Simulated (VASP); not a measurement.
# InP (F-43m) under biaxial strain in the (001) plane, part 2 of 2

How do the elastic response and the band edges of InP follow biaxial strain in the (001) plane?

VASP 6.6.1, plane waves and PAW; the level of theory is named at each step.

So far. Step 5 (Band edges, LDA): The run ends at a pressure of 0.30 GPa.

## 6. The table

LASPH is off in runs at LDA and on in runs at HSE06.

Hybrid runs start from orbitals of a short LDA run, not shown.

Runs beyond LDA use the data sets made with LDA; this shifts their levels slightly, and their total energies have another zero.

The other members went through these steps as far as the tables show, with the same cutoff and, step by step, the same mesh; 37 runs are not shown. The session took 1.8 core hours (wall time by ranks) on a shared machine.

| in-plane strain (%) | strain along the normal (%) | in-plane stress, tension positive (GPa) | energy above the unstrained row (meV/atom) | gap on the mesh, LDA (eV) |
| --- | --- | --- | --- | --- |
| -2.000 | 2.202 | -1.979 | 6.068 | 0.620 |
| -1.000 | 1.102 | -0.957 | 1.505 | 0.613 |
| -0.500 | 0.552 | -0.466 | 0.383 | 0.608 |
| 0 | -0.014 | 0.006 | 0.000 | 0.601 |
| 0.500 | -0.573 | 0.469 | 0.346 | 0.544 |
| 1.000 | -1.149 | 0.912 | 1.393 | 0.487 |
| 2.000 | -2.306 | 1.762 | 5.492 | 0.378 |

Slopes at zero strain, from cubics through all rows: strain ratio -1.125, stress over strain 93 GPa. For a cubic crystal strained in (001) the ratio is −2C₁₂/C₁₁.

Band edges at HSE06, counted from the valence-band top at Γ, with one row partly withheld:

| in-plane strain (%) | gap (eV) | conduction band at Γ (eV) | Δ or X valley along z (eV) | Δ or X valley along x (eV) | L valley along [111] (eV) | L valley along [-111] (eV) | second valence level below the top (eV) | third valence level below the top (eV) |
| --- | --- | --- | --- | --- | --- | --- | --- | --- |
| -2.000 | 1.647 | 1.647 | 2.420 | 2.165 | 2.265 | 2.265 | 0.000 | 0.230 |
| -1.000 | ? | ? | 2.385 | 2.260 | 2.304 | 2.304 | 0.000 | 0.111 |
| -0.500 | 1.629 | 1.629 | 2.369 | 2.307 | 2.316 | 2.316 | 0.000 | 0.054 |
| 0 | 1.621 | 1.621 | 2.352 | 2.353 | 2.323 | 2.323 | 0.001 | 0.001 |
| 0.500 | 1.559 | 1.559 | 2.284 | 2.346 | 2.274 | 2.274 | 0.053 | 0.053 |
| 1.000 | 1.498 | 1.498 | 2.218 | 2.340 | 2.222 | 2.222 | 0.104 | 0.104 |
| 2.000 | 1.379 | 1.379 | 2.095 | 2.332 | 2.114 | 2.114 | 0.201 | 0.201 |

Conduction masses, in electron masses:

| in-plane strain (%) | conduction mass at Γ, along the axis | conduction mass at Γ, across it | L [111] mass, longitudinal | L [111] mass, transverse along [1-10] |
| --- | --- | --- | --- | --- |
| -2.000 | 0.102 | 0.098 | 1.874 | 0.163 |
| -1.000 | 0.098 | 0.096 | 1.976 | 0.154 |
| -0.500 | 0.096 | 0.095 | 1.990 | 0.149 |
| 0 | 0.095 | 0.095 | 2.010 | 0.146 |
| 0.500 | 0.092 | 0.093 | 2.005 | 0.142 |
| 1.000 | 0.090 | 0.092 | 1.942 | 0.138 |
| 2.000 | 0.085 | 0.090 | 1.886 | 0.132 |

Band edges at LDA, counted from the valence-band top at Γ:

| in-plane strain (%) | gap (eV) | conduction band at Γ (eV) | Δ or X valley along z (eV) | Δ or X valley along x (eV) | L valley along [111] (eV) | L valley along [-111] (eV) | second valence level below the top (eV) | third valence level below the top (eV) |
| --- | --- | --- | --- | --- | --- | --- | --- | --- |
| -2.000 | 0.619 | 0.619 | 1.633 | 1.385 | 1.307 | 1.307 | 0.000 | 0.222 |
| -1.000 | 0.612 | 0.612 | 1.598 | 1.477 | 1.344 | 1.344 | 0.000 | 0.106 |
| -0.500 | 0.606 | 0.606 | 1.582 | 1.522 | 1.356 | 1.356 | 0.000 | 0.052 |
| 0 | 0.600 | 0.600 | 1.565 | 1.566 | 1.364 | 1.364 | 0.001 | 0.001 |
| 0.500 | 0.542 | 0.542 | 1.501 | 1.560 | 1.318 | 1.318 | 0.051 | 0.051 |
| 1.000 | 0.486 | 0.486 | 1.438 | 1.555 | 1.271 | 1.271 | 0.100 | 0.100 |
| 2.000 | 0.376 | 0.376 | 1.320 | 1.549 | 1.171 | 1.171 | 0.193 | 0.193 |

Conduction masses, in electron masses:

| in-plane strain (%) | conduction mass at Γ, across it | L [111] mass, longitudinal | L [111] mass, transverse along [1-10] |
| --- | --- | --- | --- |
| -2.000 | 0.051 | 2.088 | 0.148 |
| -1.000 | 0.050 | 2.125 | 0.140 |
| -0.500 | 0.050 | 2.169 | 0.137 |
| 0 | 0.049 | 2.166 | 0.134 |
| 0.500 | 0.048 | 2.157 | 0.131 |
| 1.000 | 0.048 | 2.181 | 0.129 |
| 2.000 | 0.046 | 2.033 | 0.123 |

## 7. Working out the slope

The quantity to fit is the conduction level at Γ above the mean of the three top valence levels at HSE06: 1.724, 1.647, 1.621, 1.594, 1.567, 1.512 eV in the rows shown.

A least-squares parabola through the 6 rows shown, with e the strain in %: E = − 7.11e-4 e² − 0.05294 e + 1.621 (eV), r.m.s. residual 1.6e-4 eV.

At e = -1 this predicts 1.6734 eV.

## 8. Checking the prediction

The calculation gives 1.6738 eV, so the prediction is 0.0004 eV too low.

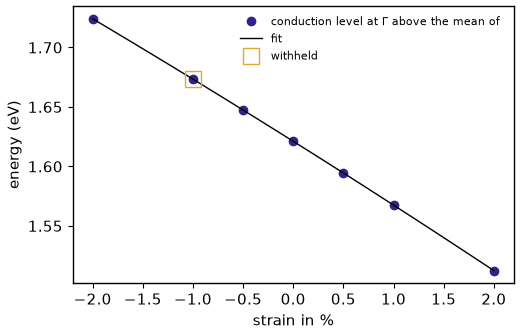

The rows, the fit and the withheld row.

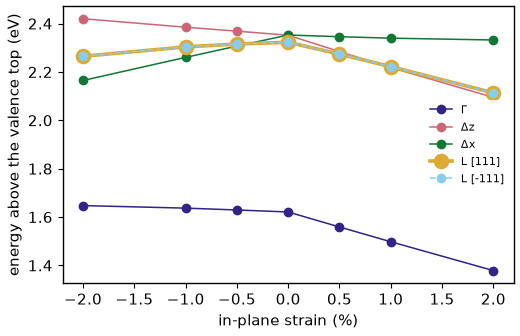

Conduction valleys at HSE06.

## 9. Summary of results

```json
{
  "ratio of normal to in-plane strain": "-1.125",
  "biaxial modulus": "93 GPa",
  "gap of the unstrained cell, HSE06": "1.62 eV",
  "gap of the unstrained cell, LDA": "0.60 eV",
  "slope at zero strain of the conduction level at Γ above the mean of the three top valence levels, HSE06": "-53 meV per %",
  "error of the predicted row": "-0.4 meV",
  "valence shear potential |b|, HSE06": "1.69 eV"
}
```

In words: As a check, the curvature of the energy gives 94 GPa for the same modulus (energy per volume = M × strain²), 0 % from the slope of the stress. At HSE06 the lowest conduction valley is Γ throughout, and the gap runs between 1.38 and 1.65 eV. At LDA the lowest conduction valley is Γ throughout, and the gap runs between 0.38 and 0.62 eV. Without spin-orbit coupling the three valence levels split by 3|b| times the difference of the strains; the rows within 1 % give |b| = 1.69 eV. Hole masses are left out throughout, since the top bands are degenerate or cross in many series; of conduction masses, those of the Γ, L and (for Si and Ge under (001) strain) Δ valleys are kept where they change by under an eighth between rows. HSE06 ran on a coarser mesh than the semilocal levels. Semilocal gaps are as a rule too small. Spin-orbit coupling is left out at HSE06 and LDA, so the valence splittings there lack it. Δ or X levels are the lowest on their line, refined by a parabola unless they lie at X; the gap is read from all points sampled and can differ from the lowest valley by some meV, or by tens of meV where strain moves the valence top off Γ. Temperature, zero-point motion and excitons are left out.

Wall times in the study that this comes from, which may hold more runs than are used here (VASP, InP, 2 atoms, cutoff 450 eV), on shared hosts:

| run | level | k-mesh | hardware | runs | wall time |
| --- | --- | --- | --- | --- | --- |
| cell relaxation | LDA | 9×9×9 | 16 MPI ranks of Intel Xeon 6975P-C (Granite Rapids) | 2 | 2.2 to 4.2 s each |
| relaxation of atoms | LDA | 9×9×9 | 4 MPI ranks of Intel Xeon 6975P-C (Granite Rapids) | 18 | 3.8 to 6.8 s each |
| SCF | LDA | 5×5×5 | 4 MPI ranks of Intel Xeon 6975P-C (Granite Rapids) | 6 | 2 to 2.2 s each |
| SCF and bands | HSE06 | 5×5×5 | 4 MPI ranks of Intel Xeon 6975P-C (Granite Rapids) | 7 | 2.5 to 5.2 min each |
| SCF and bands | LDA | 7×7×7 | 4 MPI ranks of Intel Xeon 6975P-C (Granite Rapids) | 6 | 4.6 to 5.4 s each |

[Lines on the potential files, build, host, timing and source positions are cut from VASP's logs without a mark.]

[Logs are printed without paths, hosts, clocks, repeated set-up lines and the standing remarks that a program may print on its own settings, such as how far it seeks lower states.]

[Hosts, paths, dates, database ids (printed as entryN), source tags and the programs' standing remarks are cut or masked in the printed files.]

[In band tables of VASP the shares of atoms and orbitals are scaled to a sum of 1 inside the atoms' spheres.]
